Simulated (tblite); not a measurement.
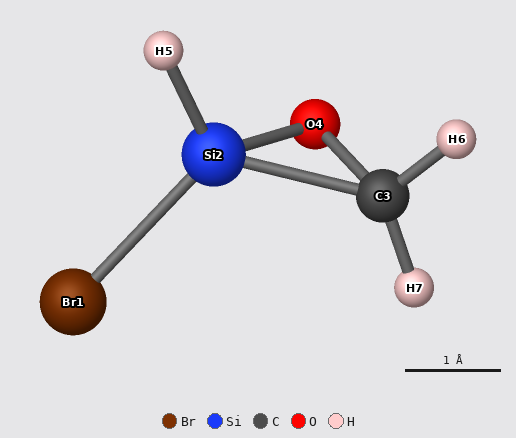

**Figure 1.** The structure (ball-and-stick view, seen at a tilt; atoms are numbered from 1 in the order of the input). Bond lengths as drawn: Br–Si 2.20 Å, C–H 1.08 Å, C–O 1.48 Å, C–Si 1.84 Å, H–Si 1.43 Å and O–Si 1.63 Å.

Run report: CH3BrOSi, frequency calculation

- system: CH3BrOSi, SMILES Br[SiH]1CO1
- method: GFN2-xTB, R-SCC (tblite 0.8.0)

The geometry was optimised with GFN2-xTB.

The input (job.py)
```python
"""GFN2-xTB harmonic vibrations"""
import json
import numpy as np
from tblite.interface import Calculator
from tblite.interface import symbols_to_numbers
from ase.data import atomic_masses

symbols = list(map(str, np.loadtxt("molecule.xyz", skiprows=2, usecols=0, dtype=str, ndmin=1)))
numbers = np.array(symbols_to_numbers(symbols))
positions = np.loadtxt("molecule.xyz", skiprows=2, usecols=(1, 2, 3), ndmin=2) / 0.5291772

calculator = Calculator("GFN2-xTB", numbers, positions, charge=0, uhf=0)
calculator.set("verbosity", 0)
calculator.set("accuracy", 0.01)
sp = calculator.singlepoint()
h = 0.005  # bohr
n = positions.size
H, D = np.zeros((n, n)), np.zeros((n, 3))
for a in range(n):
    g, d = [], []
    for sign in (1, -1):
        x = positions.ravel().copy()
        x[a] += sign * h
        calculator.update(x.reshape(-1, 3))
        y = calculator.singlepoint()
        g.append(y.get('gradient').ravel())
        d.append(y.get('dipole'))
    H[a], D[a] = (g[0] - g[1]) / (2 * h), (d[0] - d[1]) / (2 * h)
mass = np.repeat(atomic_masses[numbers], 3)
H = (H + H.T) / 2 / np.sqrt(np.outer(mass, mass))
# project out translations and rotations
com = positions - atomic_masses[numbers] @ positions / atomic_masses[numbers].sum()
T = [np.tile(v, len(numbers)) for v in np.eye(3)] + [np.cross(com, v).ravel() for v in np.eye(3)]
U, sv, _ = np.linalg.svd((np.array(T) * np.sqrt(mass)).T)
Q = U[:, (sv > 1e-3 * sv.max()).sum():]
w, V = np.linalg.eigh(Q.T @ H @ Q)
freq = np.sign(w) * np.sqrt(np.abs(w)) * 5140.487
inten = (((Q @ V).T / np.sqrt(mass)) @ D) ** 2
inten = inten.sum(axis=1) * 974.88
print(f"E = {sp.get('energy'):.8f} Eh, max gradient {np.abs(sp.get('gradient')).max():.2e} Eh/bohr")
print("mode   frequency/cm^-1   IR/(km/mol)")
for i, (v, s) in enumerate(zip(freq, inten), 1):
    print(f"{i:4d} {v:14.2f} {s:14.3f}")
zpe = freq[freq > 0].sum() / 2 / 219474.63
print(f"imaginary modes: {(freq < -10).sum()}, zero-point energy {zpe:.6f} Eh = {zpe * 627.5095:.4f} kcal/mol")
out = {k: np.asarray(sp.get(k)).tolist() for k in ("energy", "gradient", "charges", "dipole", "orbital-energies", "orbital-occupations")}
out.update(symbols=symbols, positions=(positions * 0.529177210903).tolist(), frequencies=freq.tolist(), intensities=inten.tolist(), zpe=zpe)
json.dump(out, open("results.json", "w"))
```

File molecule.xyz
```
7
start geometry
Br    -2.613097     0.073168    -0.238807
Si    -0.466000     0.245662    -0.661618
C      0.710745    -0.069468     0.712542
O      0.412421    -1.087741    -0.316935
H     -0.167232     0.976604    -1.858146
H      1.742331     0.246024     0.670410
H      0.380832    -0.384239     1.692554
```

Machine: 1 thread of Intel Xeon @ 2.50GHz (Skylake/Cascade Lake), 189 GiB of memory available, shared host.

Launch command:
```bash
python job.py
```

The program's output
```
E = -13.57511058 Eh, max gradient 2.99e-05 Eh/bohr
mode   frequency/cm^-1   IR/(km/mol)
   1         145.37         16.232
   2         187.94         21.911
   3         415.23         17.176
   4         495.76         55.767
   5         633.28        190.283
   6         738.28        101.206
   7         753.69         44.508
   8         775.99         69.143
   9        1036.53        102.785
  10        1067.12         12.125
  11        1103.33         53.489
  12        1430.42          4.825
  13        2516.82        222.970
  14        3044.38          9.162
  15        3068.11         29.300
imaginary modes: 0, zero-point energy 0.039668 Eh = 24.8920 kcal/mol
```

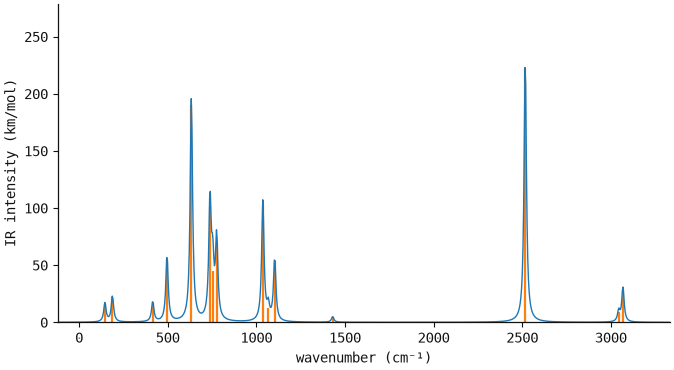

**Figure 2.** Harmonic infrared spectrum, unscaled: sticks (degenerate modes added up, dark ones marked on the axis) with a Lorentzian envelope of 16 cm⁻¹ full width, scaled to the tallest stick. 15 modes from 145 to 3068 cm⁻¹, none imaginary. The strongest line is at 2517 cm⁻¹ (223 km/mol). All modes, in cm⁻¹ (km/mol): 145 (16.2), 188 (22), 415 (17.2), 496 (56), 633 (190), 738 (101), 754 (45), 776 (69), 1037 (103), 1067 (12.1), 1103 (53), 1430 (4.8), 2517 (223), 3044 (9.2), 3068 (29).

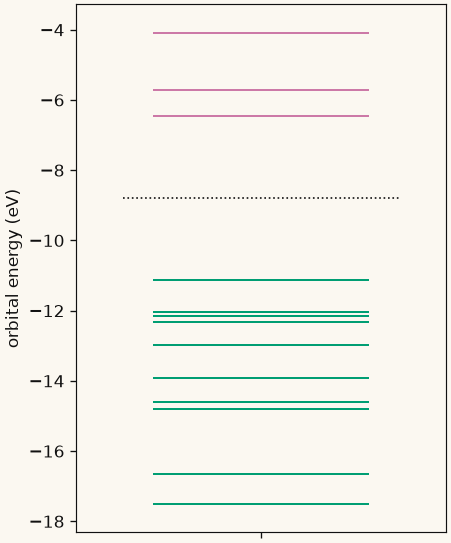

**Figure 3.** Orbital energies near the frontier; the dotted line parts filled from empty levels, and levels within 0.02 eV of each other stand side by side. Highest filled −11.13 eV, lowest empty −6.46 eV, 4.67 eV apart.

Results in brief

| quantity | value |
| --- | --- |
| outcome | converged |
| total energy | −13.575111 hartree |
| basis functions | 29 |
| largest force | 0.002 eV/Å |
| HOMO | −11.13 eV |
| LUMO | −6.46 eV |
| zero-point energy | 0.039668 hartree |
| dipole moment | 4.41 D |
| wavenumbers, lowest and highest | 145 and 3068 cm⁻¹ |
| wall time | 0.84 s |
| peak memory | 0.068 GiB |
